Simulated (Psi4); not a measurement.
# MN15/cc-pVTZ (density fitting, sweep point 3) run of C2H4Cl2 (1,1-dichloroethane)

Aim: the energy change on altering one bond length of C2H4Cl2 (1,1-dichloroethane) at MN15/cc-pVTZ (density fitting, sweep point 3), from 2 runs. 

Program for the calculation: Psi4 1.11.

## 1. The system as given

C2H4Cl2: 8 atoms, total charge 0, spin state singlet. As SMILES, `CC(Cl)Cl`. The coordinates come from a PBE0-D4/def2-TZVP relaxation.

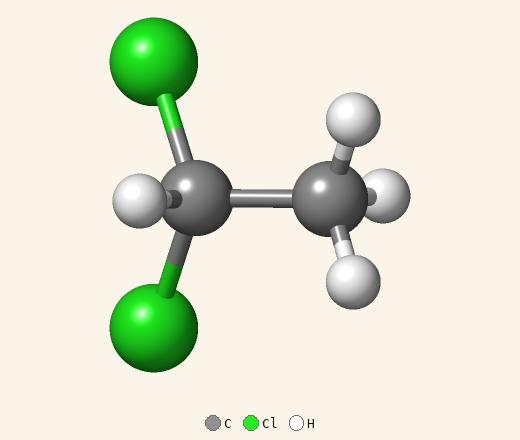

The structure, seen from a chosen angle (carbon grey, chlorine green, hydrogen white).

## 2. A single-point energy at MN15/cc-pVTZ (density fitting, sweep point 3)

The input, c2h4cl2.inp:

```
memory 1600 MB

molecule geom {
  C      0.213020     0.798120    -0.002120
  C     -0.185930    -0.645420     0.131760
  Cl     1.107800    -1.715690    -0.450970
  Cl    -1.697540    -0.967710    -0.745710
  H      0.389570     1.047800    -1.048450
  H     -0.583060     1.435840     0.385990
  H      1.127130     0.979860     0.565730
  H     -0.370980    -0.932790     1.163760
  symmetry c1
}

set globals {
  basis                cc-pVTZ
  puream               true
  scf_type             df
  dft_radial_points    99
  dft_spherical_points 590
}

E, wfn = energy("mn15", return_wfn=True)
```

On the command line:

```console
$ psi4 -i c2h4cl2.inp -o c2h4cl2.out -n 1
```

c2h4cl2.out:

```text
[...]
  Running in c1 symmetry.
[...]
  Nuclear repulsion =  209.822857765772625
[...]
  Multiplicity = 1
[...]
  Nalpha       = 25
  Nbeta        = 25
[...]
    Number of basis functions: 184
[...]
   @DF-RKS iter   1:  -998.59825987349109   -5.52834e-02   3.32740e-03 DIIS/ADIIS
[...]
   @DF-RKS iter   8:  -998.77748632548037   -3.93617e-08   2.88134e-07 DIIS
[...]
    Orbital Energies [Eh]
    ---------------------
    Doubly Occupied:
       1A   -100.433378     2A   -100.433364     3A    -10.181874
       4A    -10.069668     5A     -9.189105     6A     -9.189050
       7A     -7.219368     8A     -7.219366     9A     -7.205144
      10A     -7.205143    11A     -7.204799    12A     -7.204799
      13A     -0.951650    14A     -0.856532    15A     -0.792927
      16A     -0.658863    17A     -0.541445    18A     -0.515086
      19A     -0.487330    20A     -0.439736    21A     -0.435924
      22A     -0.373251    23A     -0.367570    24A     -0.348567
      25A     -0.347186
[...]
  @DF-RKS Final Energy:  -998.77748632548037
   => Energetics <=
    Nuclear Repulsion Energy =            209.8228577657726248
    One-Electron Energy =               -1793.3219336236868457
    Two-Electron Energy =                 623.8220660978332717
    DFT Exchange-Correlation Energy =     -39.1004765653993402
    Empirical Dispersion Energy =           0.0000000000000000
    VV10 Nonlocal Energy =                  0.0000000000000000
    Total Energy =                       -998.7774863254803677
[...]
 Multipole Moments:
 ------------------------------------------------------------------------------------
     Multipole            Electronic (a.u.)      Nuclear  (a.u.)        Total (a.u.)
 ------------------------------------------------------------------------------------
 L = 1.  Multiply by 2.5417464519 to convert [e a0] to [Debye]
 Dipole X            :         -1.3377062            1.4538219            0.1161157
 Dipole Y            :         -5.9375476            6.5811276            0.6435799
 Dipole Z            :         -2.3358608            2.8639390            0.5280783
 Magnitude           :                                                    0.8405621
[...]
```

Wall time 1.7 min (1 thread of Intel Xeon at 2.70GHz, shared host); peak memory 1.3 GiB.

## 3. The distorted shape

The input, input.dat:

```
memory 1600 MB

molecule system {
  0 1
  C      0.071777     0.598371     0.834964
  C     -0.327173    -0.845169     0.968844
  Cl     0.966557    -1.915439     0.386114
  Cl    -1.838783    -1.167459     0.091374
  H      0.389570     1.047800    -1.048450
  H     -0.724303     1.236091     1.223074
  H      0.985887     0.780111     1.402814
  H     -0.512223    -1.132539     2.000844
  symmetry c1
}

set {
  basis                cc-pVTZ
  puream               true
  scf_type             df
  dft_radial_points    99
  dft_spherical_points 590
}

energy_value, wavefunction = energy('mn15', return_wfn=True)
```

On the command line:

```console
$ psi4 input.dat output.dat -n 1
```

output.dat:

```text
[...]
  Running in c1 symmetry.
[...]
  Nuclear repulsion =  207.158694233311195
[...]
  Multiplicity = 1
[...]
  Nalpha       = 25
  Nbeta        = 25
[...]
    Number of basis functions: 184
[...]
   @DF-RKS iter   1:  -998.37007403599671   -6.01920e-02   3.69967e-03 DIIS/ADIIS
[...]
   @DF-RKS iter   9:  -998.64610757179025   -3.58823e-08   3.28811e-07 DIIS
[...]
    Orbital Energies [Eh]
    ---------------------
    Doubly Occupied:
       1A   -100.436710     2A   -100.436695     3A    -10.192075
       4A    -10.124254     5A     -9.192344     6A     -9.192287
       7A     -7.222858     8A     -7.222856     9A     -7.208313
      10A     -7.208312    11A     -7.207877    12A     -7.207876
      13A     -0.955565    14A     -0.859643    15A     -0.789179
      16A     -0.653069    17A     -0.542944    18A     -0.523464
      19A     -0.486525    20A     -0.443957    21A     -0.379438
      22A     -0.369887    23A     -0.353203    24A     -0.349982
      25A     -0.333856
[...]
  @DF-RKS Final Energy:  -998.64610757179025
   => Energetics <=
    Nuclear Repulsion Energy =            207.1586942333111949
    One-Electron Energy =               -1787.7690812367279705
    Two-Electron Energy =                 620.9676943687505855
    DFT Exchange-Correlation Energy =     -39.0034149371241057
    Empirical Dispersion Energy =           0.0000000000000000
    VV10 Nonlocal Energy =                  0.0000000000000000
    Total Energy =                       -998.6461075717902531
[...]
 Multipole Moments:
 ------------------------------------------------------------------------------------
     Multipole            Electronic (a.u.)      Nuclear  (a.u.)        Total (a.u.)
 ------------------------------------------------------------------------------------
 L = 1.  Multiply by 2.5417464519 to convert [e a0] to [Debye]
 Dipole X            :         -1.5325362            1.5834446            0.0509084
 Dipole Y            :         -6.2703151            6.7644429            0.4941277
 Dipole Z            :         -1.3263428            2.0957234            0.7693806
 Magnitude           :                                                    0.9158059
[...]
```

It took 1.7 min on 1 thread of Intel Xeon at 2.70GHz, shared host; peak memory 1.5 GiB.

## 4. What came out

Level: MN15/cc-pVTZ (density fitting, sweep point 3).

| quantity | value |
| --- | --- |
| first shape: total energy | -998.77749 Eh |
| first shape: dipole moment | 2.14 D |
| first shape: HOMO energy | -9.45 eV |
| first shape: LUMO energy | 0.88 eV |
| first shape: HOMO–LUMO gap | 10.33 eV |
| distorted shape: total energy | -998.64611 Eh |
| distorted shape: dipole moment | 2.33 D |
| distorted shape: HOMO energy | -9.08 eV |
| distorted shape: LUMO energy | -1.91 eV |
| distorted shape: HOMO–LUMO gap | 7.18 eV |
| energy change with the C1–H5 bond stretched from 1.090 to 1.962 Å | 3.575 eV |

With the C1–H5 bond stretched from 1.090 to 1.962 Å the energy rises by 3.57 eV (345 kJ/mol). The first shape isn't relaxed at this level, so the change isn't measured from a minimum. A restricted reference can't describe the breaking bond well at this length.
